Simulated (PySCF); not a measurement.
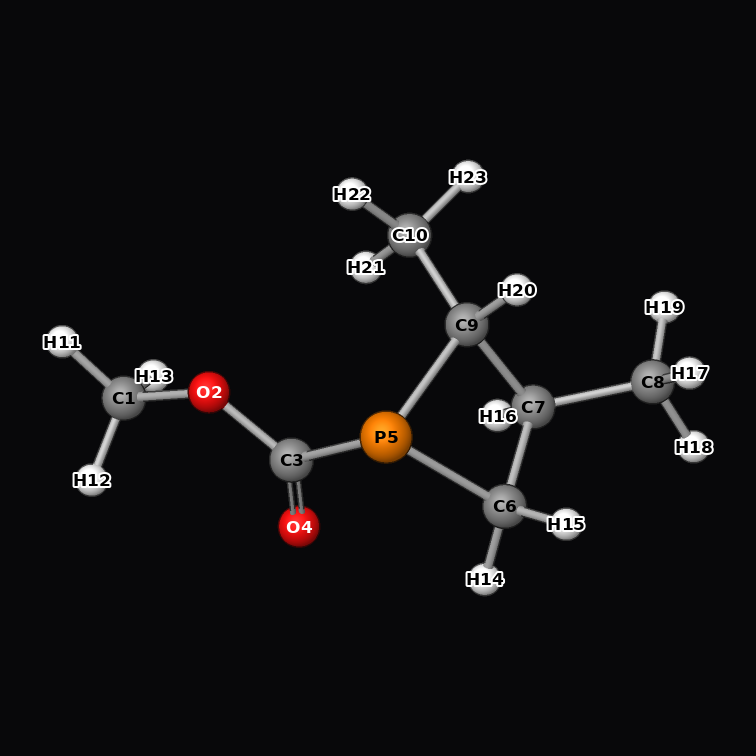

The questions are on isotropic NMR shieldings of the O atoms. The computed structure is the end point of a GFN2-xTB optimisation. No frequency run is at hand to confirm it as a minimum. Properties computed with GIAO PBE0/pcSseg-1 NMR shielding, non-relativistic, gas phase (PySCF 2.14.0).

List the isotropic NMR shieldings of the O atoms.

| atom | σ (ppm) |
| --- | --- |
| O2 | 129.4 |
| O4 | −135.6 |

The geometry is semi-empirical. Around P such bond lengths and angles can be off by a tenth of an ångström or more and by several degrees, and values that hang on the shape move with them.

Run time: the PBE0/pcSseg-1 NMR shielding run behind this (23 atoms in its input) took 2.4 min of wall time on one thread (processor not recorded).
